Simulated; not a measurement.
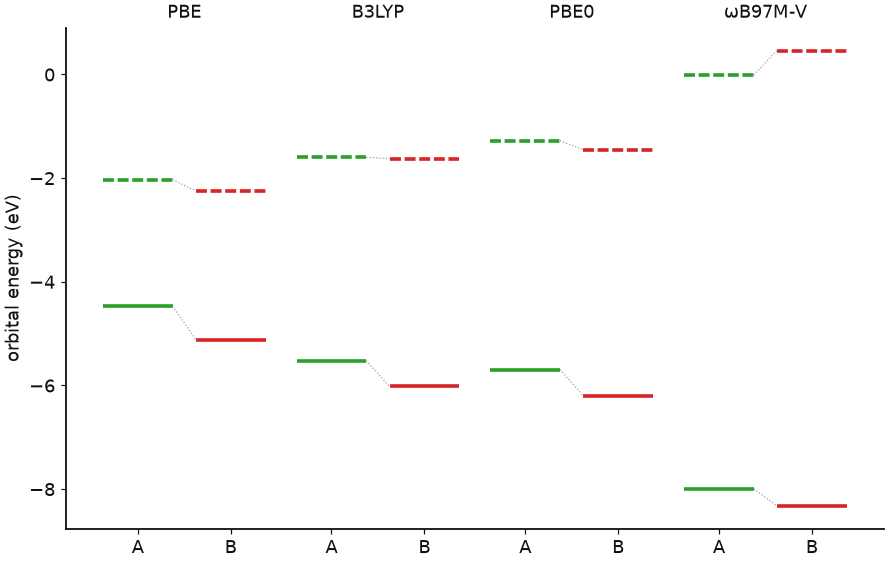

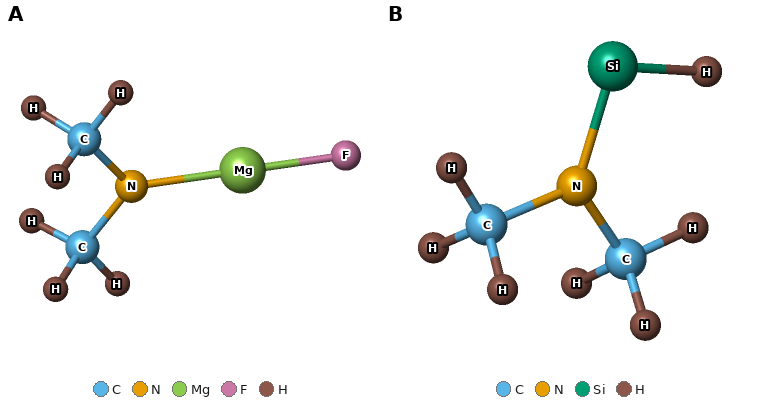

One change: A, C₂H₆FMgN (SMILES C[N](C)[Mg][F]), becomes B, C₂H₇NSi (SMILES CN(C)[SiH]). MgF (bound through Mg) on N is replaced by SiH. HOMO (solid) and LUMO (dashed) computed in def2-TZVPP at PBE0-D4/def2-TZVP geometries, both minima by their frequencies, gas phase. Empty levels above zero depend strongly on the basis.

Q: What does the change do to HOMO and LUMO?

A: PBE: the HOMO falls by 0.64 eV, the LUMO falls by 0.22 eV, and the separation goes from 2.44 to 2.87 eV. B3LYP: the HOMO falls by 0.50 eV, the LUMO falls by 0.03 eV, and the separation goes from 3.92 to 4.39 eV. PBE0: the HOMO falls by 0.50 eV, the LUMO falls by 0.17 eV, and the separation goes from 4.42 to 4.75 eV. ωB97M-V: the HOMO falls by 0.32 eV, the LUMO rises by 0.47 eV, and the separation goes from 7.99 to 8.78 eV.

Q: Do the functionals agree on the effect?

A: Not on every direction; the HOMO shift lies between −0.64 and −0.32 eV and the LUMO shift between −0.22 and 0.47 eV, while the separations themselves differ by up to 5.9 eV between functionals.

Caveats: one conformer of each flexible molecule.
